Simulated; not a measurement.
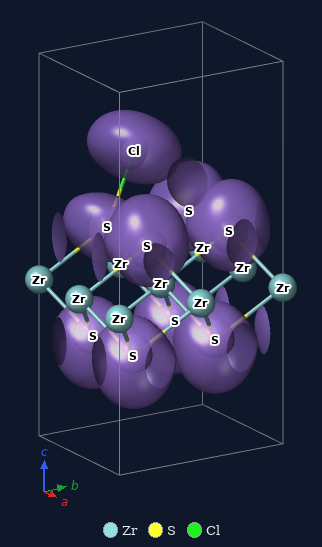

Figure. Zr4S8Cl (slab). Isosurface of the ELF at 0.7 (purple), seen slightly off an axis. Core shells and regions of very low density are left out. Sticks mark near contacts.

A point of a scan over the structure, not its minimum; not relaxed (largest force 0.5 eV/Å); PAW files of the earlier set (soft_1); spin-polarised.

The calculation used DFT PBE+D3(BJ), scalar-relativistic, plane waves, PAW.

```
Zr S Cl
1.0
     7.29849    0.00000    0.00000
    -3.64924    6.32068    0.00000
     0.00000    0.00000   18.41731
Zr S Cl
4 8 1
Direct
  0.00000 0.00000 0.29639
  0.00000 0.50000 0.29639
  0.50000 0.00000 0.29639
  0.50000 0.50000 0.29639
  0.16667 0.33333 0.37559
  0.16667 0.83333 0.37559
  0.66667 0.33333 0.37559
  0.66667 0.83333 0.37559
  0.33333 0.16667 0.21719
  0.33333 0.66667 0.21719
  0.83333 0.16667 0.21719
  0.83333 0.66667 0.21719
  0.16667 0.50000 0.48932
```

Question: Identify the bonds, lone pairs and shells in this picture.

Answer: The ELF exceeds this value in one region wrapped around Cl (its valence shell) and eight regions wrapped around S (the valence shell of each), counted in one cell of 13 atoms. Counts are for one cell; the picture repeats the cell along the surface.

Values along the shortest contacts:
S–Cl (2.42 Å): the ELF peaks at about 0.80 in the valence shell of S, 0.8 Å from its nucleus, and drops to about 0.45 between the two atoms. Zr–S (2.56 Å): the ELF peaks at about 0.85 in the valence shell of S, 0.8 Å from its nucleus, and is about 0.40 at the midpoint.

Question: Does the calculation give a band gap?

Answer: It is gapped, with a Kohn–Sham gap of 0.38 eV on the k-point mesh, an upper bound to the gap of this method.

Question: How are the moments arranged in this solution?

Answer: With much of the spin spread outside that site; site moments Cl: +0.4 μB in one cell of 13 atoms, with smaller moments on other sites: S (up to +0.15 μB).

Time and hardware: the PBE+D3(BJ) relaxation behind this (13 atoms in its input) needed 4.8 min on 4 threads of Arm Neoverse V2, with a peak memory of 2.5 GiB. Launch command: `dft run input.yaml --threads 4 --pin off --max-ram 12288MiB --backend cpu --events-out ev --progress --plain --runs-dir out`. The host was shared, and the program was a development build.
